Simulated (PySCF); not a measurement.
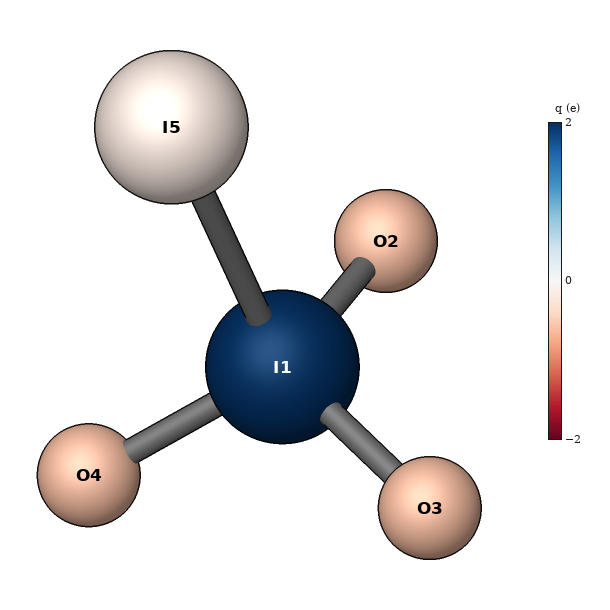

Atoms are coloured by their atomic polar tensor charges. The computed structure is the end point of a PBE0/def2-TZVP with core potentials optimisation. Level of theory: RKS-based PBE0, I def2-TZVP with ECP28, O def2-TZVP; scalar-relativistic core potentials; density fitting (PySCF 2.14.0).

List the atomic polar tensor charges.

```csv
atom,value (e)
I1,1.99
O2,−0.60
O3,−0.60
O4,−0.60
I5,−0.18
```

Time and hardware: the PySCF run behind this (5 atoms in its input) took 2.5 min (wall time) on 8 threads (processor not recorded).
